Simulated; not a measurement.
## Single-point calculation, with input and output: BaZn

The run: single-point calculation of BaZn (Pm-3m, 2 atoms in the cell). Method and program: DFT, r2SCAN, plane waves, PAW.

The structure was built on a prototype by a generator; it need not be a known phase.

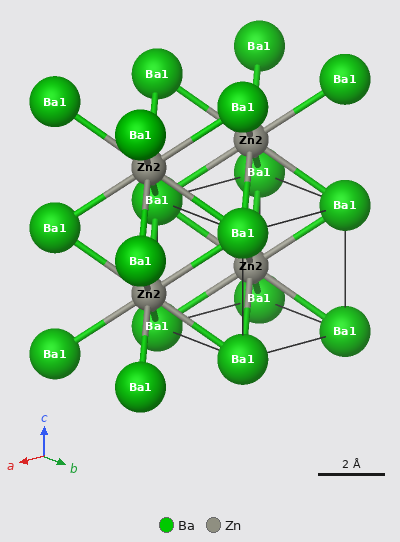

*The structure (ball-and-stick view of the cell of the calculation, repeated 2 × 1 × 2, seen at an oblique angle; atoms are numbered from 1 in the order of the input).*

Near neighbours in the crystal (not all of them lie inside the picture): Ba has 8 Zn at 3.53 Å; Zn has 8 Ba at 3.53 Å.

Input file:
```yaml
crystal:
  lattice:
    - [4.0725017971, 0.0, 0.0]
    - [0.0, 4.0725017971, 0.0]
    - [0.0, 0.0, 4.0725017971]
  atoms:
    - { symbol: Ba, position: [0.0, 0.0, 0.0] }
    - { symbol: Zn, position: [0.5, 0.5, 0.5] }
basis:
  ecutwfc: 500
  ecutrho_ratio: 4
kpoints:
  mp_grid: { grid: [8, 8, 8], kspacing: 0.3 }
hamiltonian:
  xc: r2scan
scf:
  occupations: { method: gaussian, width: 0.05 }
  max_iter: 80
output:
  forces: true
  stress: true
```

Run on 2 threads of Arm Neoverse V2, 24 GiB of memory available, shared host.

Launched with:
```bash
dft run input.yaml --threads 2 --pin off --max-ram 2662MiB --backend cpu --events-out ev --progress --plain --runs-dir out
```

Log:
```
Error: invalid value for `kpoints.mp_grid.kspacing`: mutually exclusive with `grid` — set one or the other
```

What the run reported:

| quantity | value |
| --- | --- |
| outcome | refused by the program |
| space group (tolerance 0.01 Å) | Pm-3m (221) |

What went wrong:

A setting was made wrong on purpose: a mesh with a zero or a mesh and a spacing (`kpoints.mp_grid.kspacing`). The program refused the input: “invalid value for `kpoints.mp_grid.kspacing`: mutually exclusive with `grid` — set one or the other”

Cost: the run behind this (2 atoms in its input) lasted 0.13 s of wall time on 2 threads of Arm Neoverse V2. The machine was shared with other jobs. The program was a development build.
